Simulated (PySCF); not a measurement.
**NMR shielding calculation, with input and output: C$_{3}$H$_{9}$ClOSi$_{2}$**

C$_{3}$H$_{9}$ClOSi$_{2}$, computed with GIAO PBE0/pcSseg-1 NMR shielding, non-relativistic, gas phase (PySCF 2.14.0).

The geometry comes from this level: GFN2-xTB. Figures and captions count atoms from 1; the log counts them from 0 in places.

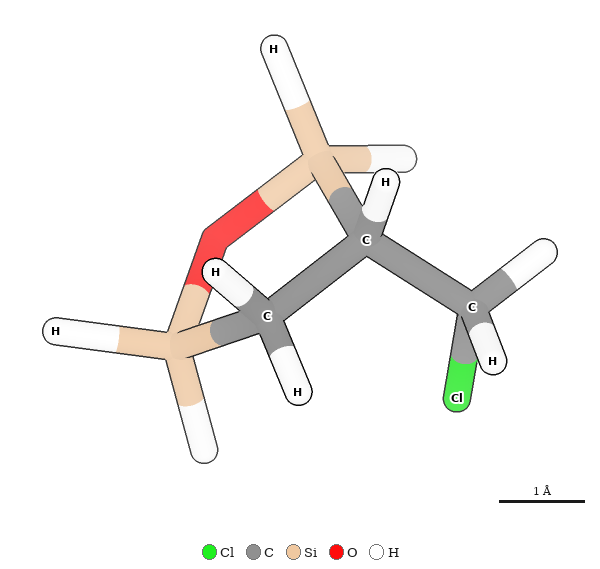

Figure 1. The structure (stick view, seen at a tilt). Bond lengths as drawn: C–C 1.52 to 1.54 Å, C–Cl 1.78 Å, C–H 1.09 to 1.10 Å, C–Si 1.91 to 1.93 Å, H–Si 1.45 to 1.46 Å and O–Si 1.63 to 1.65 Å.

**Results in brief**

| quantity | value |
| --- | --- |
| outcome | converged |
| total energy | −1233.536367 hartree |
| HOMO | −8.19 eV |
| LUMO | 0.42 eV |
| dipole moment | 2.99 D |
| isotropic shielding, Cl | 877.2 ppm |
| isotropic shielding, C | 129.4 to 168.4 ppm |
| isotropic shielding, Si | 347.7 to 354.9 ppm |
| isotropic shielding, O | 298.8 ppm |
| isotropic shielding, H | 26.4 to 31.1 ppm |
| hardware | 1 CPU thread, shared host |
| wall time | 23 s |
| peak memory | 0.84 GiB |

**Notes**

Settings chosen away from the usual ones: PBE0/pcSseg-1.

**The input**
```
{"job": {"kind": "nmr", "xc": "PBE0", "basis": "pcSseg-1", "pop": true}, "charge": 0, "multiplicity": 1}
Cl    -0.739901    -0.852669     2.093853
C     -1.595690    -0.791779     0.533627
C     -0.773933    -0.056685    -0.509309
C      0.516470    -0.827387    -0.849573
Si     1.968243    -0.081696     0.144702
O      1.312746     1.397665     0.446299
Si    -0.248489     1.694569     0.094991
H     -1.788305    -1.828544     0.248507
H     -2.542868    -0.283595     0.718510
H     -1.411555    -0.004979    -1.398502
H      0.726700    -0.707295    -1.914404
H      0.376527    -1.896601    -0.686109
H      2.252636    -0.718751     1.421896
H      3.148320     0.179193    -0.672562
H     -0.916689     2.124734     1.312894
H     -0.291811     2.662765    -0.996230
```

The first line tells a small driver script what to run in PySCF; the rest is the geometry in Å.

Launched with:
```bash
OMP_NUM_THREADS=1 python <driver script> task.json out
```

**What the program printed**
```
coarse grid: 14800 points
cycle   1  E = -1233.3598767075  dE =  8.310e-01  |g| = 8.116e-01  |ddm| = 3.683e+00
cycle   2  E = -1233.1390242459  dE =  2.209e-01  |g| = 1.339e+00  |ddm| = 1.983e+00
cycle   3  E = -1233.4827672000  dE = -3.437e-01  |g| = 1.171e-01  |ddm| = 1.455e+00
cycle   4  E = -1233.4850408003  dE = -2.274e-03  |g| = 5.745e-02  |ddm| = 1.518e-01
cycle   5  E = -1233.4858116254  dE = -7.708e-04  |g| = 1.176e-02  |ddm| = 5.877e-02
cycle   6  E = -1233.4858445299  dE = -3.290e-05  |g| = 2.366e-03  |ddm| = 1.714e-02
cycle   7  E = -1233.4858455958  dE = -1.066e-06  |g| = 8.465e-04  |ddm| = 3.148e-03
final grid: 128784 points
cycle   8  E = -1233.5363508007  dE = -2.832e-05  |g| = 9.231e-03  |ddm| = 2.445e-02
cycle   9  E = -1233.5363289761  dE =  2.182e-05  |g| = 1.382e-02  |ddm| = 1.759e-02
cycle  10  E = -1233.5363670841  dE = -3.811e-05  |g| = 1.219e-03  |ddm| = 1.137e-02
cycle  11  E = -1233.5363673309  dE = -2.468e-07  |g| = 2.950e-04  |ddm| = 1.301e-03
cycle  12  E = -1233.5363673504  dE = -1.953e-08  |g| = 7.060e-05  |ddm| = 3.385e-04
cycle  13  E = -1233.5363673515  dE = -1.075e-09  |g| = 2.124e-05  |ddm| = 9.898e-05
cycle  14  E = -1233.5363673516  dE = -1.064e-10  |g| = 5.198e-06  |ddm| = 2.672e-05
```

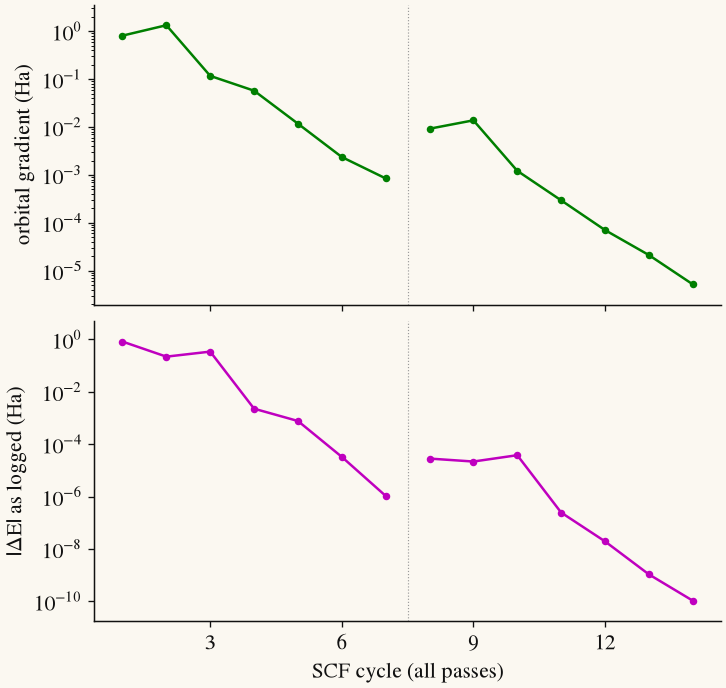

Figure 2. Convergence of the self-consistent field: orbital gradient and size of the energy change against the SCF cycle. The dotted line marks the change from a coarse to the final integration grid. The first 7 cycles use a coarse grid, the final grid takes over at cycle 8, and the field converges after 14 cycles in all.

```
converged SCF energy = -1233.5363673516

GIAO shielding tensors (ppm)
atom      isotropic    diamagn.    paramagn.     s11        s22        s33       span
  0 Cl     877.216    1148.304    -271.088    718.540    853.975   1059.132    340.592
  1 C      129.423     246.464    -117.041    103.975    135.613    148.680     44.705
  2 C      157.708     252.859     -95.151    150.747    157.904    164.473     13.726
  3 C      168.384     252.755     -84.371    143.796    168.965    192.391     48.595
  4 Si     347.711     878.611    -530.900    296.302    344.096    402.735    106.433
  5 O      298.785     398.257     -99.472    203.824    319.260    373.271    169.448
  6 Si     354.936     879.658    -524.722    296.848    347.440    420.521    123.673
  7 H       27.906      29.827      -1.921     21.828     27.187     34.704     12.876
  8 H       27.833      29.702      -1.869     21.980     27.129     34.391     12.411
  9 H       29.997      32.306      -2.309     24.301     27.925     37.763     13.462
 10 H       30.149      31.465      -1.315     25.033     27.063     38.352     13.319
 11 H       31.062      31.577      -0.516     26.413     29.285     37.486     11.073
 12 H       26.403      28.773      -2.370     22.804     24.942     31.463      8.659
 13 H       26.472      28.353      -1.881     22.749     23.835     32.832     10.084
 14 H       26.463      29.278      -2.815     22.886     25.172     31.331      8.445
 15 H       26.746      29.315      -2.569     22.696     24.228     33.315     10.619
```

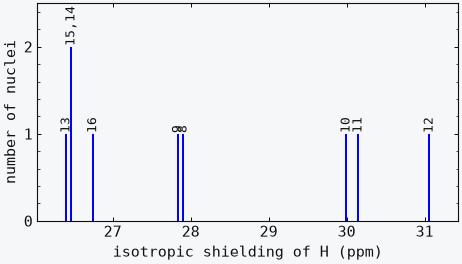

Figure 3. Isotropic shieldings of the hydrogen nuclei in this fixed geometry, labelled by atom number; shielding grows to the right, so chemical shift grows to the left. The least shielded is H13 (26.4 ppm), the most shielded H12 (31.1 ppm).

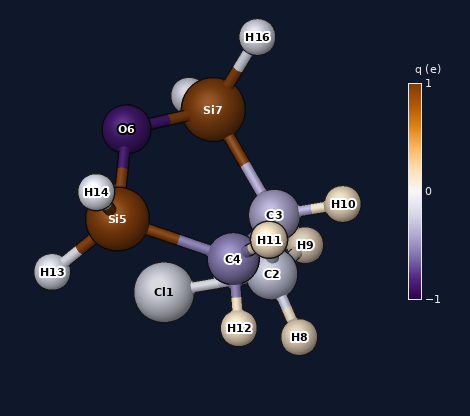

Figure 4. IAO charges, as the colour of each atom (ball-and-stick view, seen at a tilt; atoms are numbered from 1 in the order of the input). By element: Cl −0.10, C −0.56 to −0.23, Si +0.98 to +0.99, O −0.89 and H −0.15 to +0.16 e.

Hardware used: one thread of Arm Neoverse V2. The machine was shared with other jobs.
